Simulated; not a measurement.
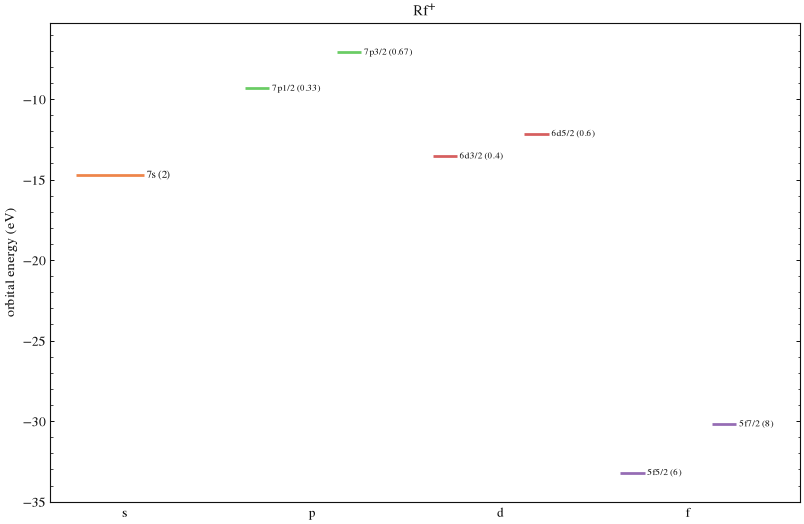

Figure 1. The outer levels are drawn (occupations in brackets, the lower j at the left of each column). The highest occupied level is 7p3/2 at −7.09 eV. From the top down the occupied levels run 7p3/2 (−7.09 eV), 7p1/2 (−9.34 eV), 6d5/2 (−12.2 eV), 6d3/2 (−13.5 eV), 7s (−14.7 eV), 5f7/2 (−30.2 eV), 5f5/2 (−33.2 eV). Spin-orbit splittings: 7p 2.24 eV, 6d 1.39 eV, 5f 3.02 eV. The open 6p shell lies under a filled one.

**Run report: Rf⁺, atomic calculation**

System: the rutherfordium ion Rf⁺ in the configuration [Xe] 4f14 5d10 5f14 6s2 6p5 6d1 7s2 7p1 (open shells shared over both j by 2j + 1).
Method: Dirac Kohn-Sham, BLYP, spin-unpolarised, spherical densities, point nucleus (the in-house radial solver).

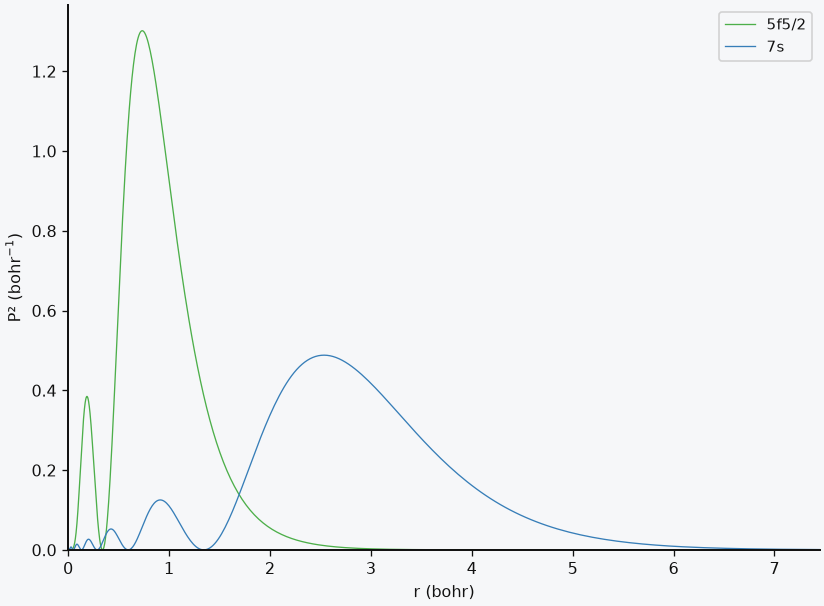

Figure 2. The radial probability densities P² (large components) of 7s and 5f5/2. 5f5/2: outer maximum at 0.735 bohr, ⟨r⟩ = 0.919 bohr, 1 node, eigenvalue −33.2 eV; 7s: outer maximum at 2.54 bohr, ⟨r⟩ = 2.87 bohr, 6 nodes, eigenvalue −14.7 eV. The innermost lobes are too small to be seen at this scale.

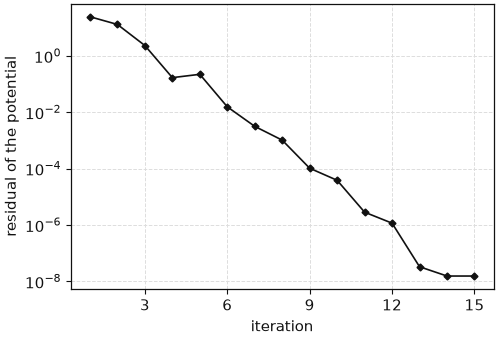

Figure 3. Convergence: residual of the potential against the iteration. The residual falls almost steadily, with no more than small rises or pauses. It goes from 25 to 1.6×10⁻⁸ in 15 steps.

These pictures come from the run below.

### Input file
```
Z 104
configuration [Hg] 5f14 6p5 6d1 7s2 7p1 6f0 7d0
relativity Dirac
functional b88,lyp
spin unpolarised
j_filling average
nucleus point
c 137.035999084
```

Energies in input and log are in hartree, lengths in bohr.

The run was one of a batch that the task file lists, launched with:
```bash
python <driver script> task.json out
```

### The program's output
```
1s1/2   1   2.0000       -5799.49374940
2s1/2   1   2.0000       -1138.18797310
2p1/2   1   2.0000       -1100.62116708
2p3/2   1   4.0000        -835.57787926
3s1/2   1   2.0000        -298.41888469
3p1/2   1   2.0000        -281.57344651
3p3/2   1   4.0000        -218.55836138
3d3/2   1   4.0000        -193.68336496
3d5/2   1   6.0000        -182.01728352
4s1/2   1   2.0000         -81.68511999
4p1/2   1   2.0000         -73.87891791
4p3/2   1   4.0000         -56.47314220
4d3/2   1   4.0000         -44.65975952
4d5/2   1   6.0000         -41.65913985
4f5/2   1   6.0000         -26.09401274
4f7/2   1   8.0000         -25.24147228
5s1/2   1   2.0000         -19.75365621
5p1/2   1   2.0000         -16.47295481
5p3/2   1   4.0000         -11.80429223
5d3/2   1   4.0000          -7.13311369
5d5/2   1   6.0000          -6.45395250
5f5/2   1   6.0000          -1.22021565
5f7/2   1   8.0000          -1.10911997
6s1/2   1   2.0000          -3.35931700
6p1/2   1   1.6667          -2.33555233
6p3/2   1   3.3333          -1.55434315
6d3/2   1   0.4000          -0.49774149
6d5/2   1   0.6000          -0.44662309
7s1/2   1   2.0000          -0.54107841
7p1/2   1   0.3333          -0.34315831
7p3/2   1   0.6667          -0.26072105
6f5/2   1   0.0000          -0.05039754
6f7/2   1   0.0000          -0.05026684
7d3/2   1   0.0000          -0.10149994
7d5/2   1   0.0000          -0.09677049
Etot -38778.89758206092
Ekin 52045.55334978903
Encl -104316.71258661812
Eh 14100.16905686261
Exc -607.9074020944389
err 1.561521562702241e-08
it 15
```

### Key numbers

```
                       quantity                      value
                        outcome                  converged
                   total energy        −38778.8976 hartree
                 kinetic energy         52045.5533 hartree
        electron–nucleus energy       −104316.7126 hartree
                 Hartree energy         14100.1691 hartree
    exchange–correlation energy        −607.907402 hartree
radius at density 0.001 e/bohr³                  4.89 bohr
                 SCF iterations                         15
                       hardware  1 CPU thread, shared host
```

Timing: the run behind this took 0.23 s (wall time) on one thread (processor not recorded).
